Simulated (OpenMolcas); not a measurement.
# A OpenMolcas job on SiH2Br (SMILES [SiH2]Br)

Wanted: the energy along one coordinate of SiH2Br.

The calculation is run with OpenMolcas 26.06.

8 further runs of the same task are left out: 6 that didn't finish, 2 set aside as unsound or not needed.

## 1. The molecule

SiH2Br: 4 atoms, total charge 0, spin state doublet. As SMILES, `[SiH2]Br`. Geometry: relaxed at GFN2-xTB.

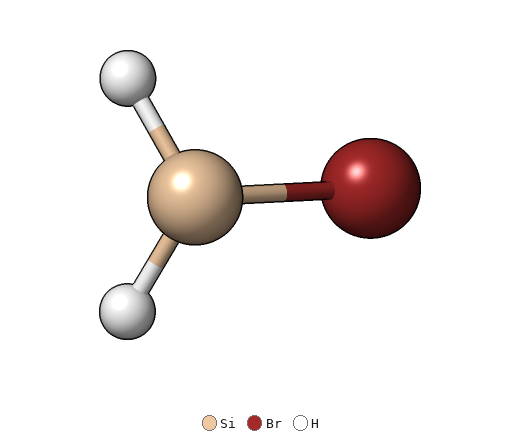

The structure, seen from a chosen angle (silicon light orange, bromine red, hydrogen white).

## 2. The run

test.inp reads:

```
* BrH2Si Kohn-Sham DFT
>>> ForEach K in (1, 2, 3, 4, 5, 6, 7)
&GATEWAY
Coord=$CurrDir/point$K.xyz
Basis=3-21G
Group=NoSym
RICD
RF-Input
PCM-Model
Solvent=heptane
End of RF-Input
&SEWARD
&SCF
UHF
Charge=-1
Spin=2
KSDFT=BLYP
PrOrbitals=1 1
>>> EndDo
```

Launch:

```sh
$ export MOLCAS_MEM=1860
$ pymolcas test.inp > test.log
```

The program printed:

```text
--- Start Module: gateway ---

                                              &GATEWAY

                       available to each process: 1.9 GB of memory, 1 thread

++    Symmetry information:
      ---------------------

                    Character Table for C1

                             E
                    a        1  x, y, xy, Rz, z, xz, Ry, yz, Rx, I
--

++    Basis set information:
      ----------------------

      Basis set label: SI.3-21G.........

      Electronic valence basis set:
      ------------------
      Associated Effective Charge  14.000000 au
      Associated Actual Charge     14.000000 au
      Nuclear Model: Point charge

      Shell  nPrim  nBasis  Cartesian Spherical Contaminant
         s       9       4        X
         p       6       3        X

      Basis set label: BR.3-21G.........

      Electronic valence basis set:
      ------------------
      Associated Effective Charge  35.000000 au
      Associated Actual Charge     35.000000 au
      Nuclear Model: Point charge

      Shell  nPrim  nBasis  Cartesian Spherical Contaminant
         s      12       5        X
         p       9       4        X
         d       3       1        X

      Basis set label: H.3-21G.........

[... 58 lines left out ...]
                       available to each process: 1.9 GB of memory, 1 thread

               SEWARD will generate:
                  Multipole Moment integrals up to order  2
                  Kinetic Energy integrals
                  Nuclear Attraction integrals (point charge)
                  One-Electron Hamiltonian integrals
                  Velocity integrals
                  Reaction Field integrals (PCM)
                  Orbital angular momentum around (  1.8652  -0.6616   1.2267 )
                  Velocity quadrupole around (  1.8652  -0.6616   1.2267 )
                  RI decomposed two-electron repulsion integrals stored Cholesky style
                   - acCD auxiliary basis
                   - CD Threshold:   1.00E-04

                   Integrals are discarded if absolute value <: 1.00E-14
                   Integral cutoff threshold is set to       <: 1.00E-16

            Nuclear Potential Energy            140.25936142 au

      Basis set specifications :
      Symmetry species         a
      Basis functions           40

--- Stop Module: seward /rc=_RC_ALL_IS_WELL_ ---

--- Start Module: scf ---

                                                &SCF

                       available to each process: 1.9 GB of memory, 1 thread

 ###############################################################################
 ###############################################################################
 ###    ERROR: Input error!                                                  ###
 ###    zSpin inconsistent with number of electrons                          ###
 ###############################################################################

--- Stop Module: scf /rc=-6 ---

>>> END FOREACH

.########################.
.# Non-zero return code #.
.########################.

    Timing: Wall=0.72 User=0.52 System=0.08
```

Wall time 0.88 s (1 thread of Intel Xeon 6975P-C (Granite Rapids), shared host); peak memory 0.24 GiB.

## 3. What went wrong

The job stopped with an error part of the way.

The log says `ERROR: Input error`. The fault: the electron count doesn't fit the spin or reference typed: an even count needs an odd multiplicity, an odd count an even one. To mend it: change of charge default in place of -1.
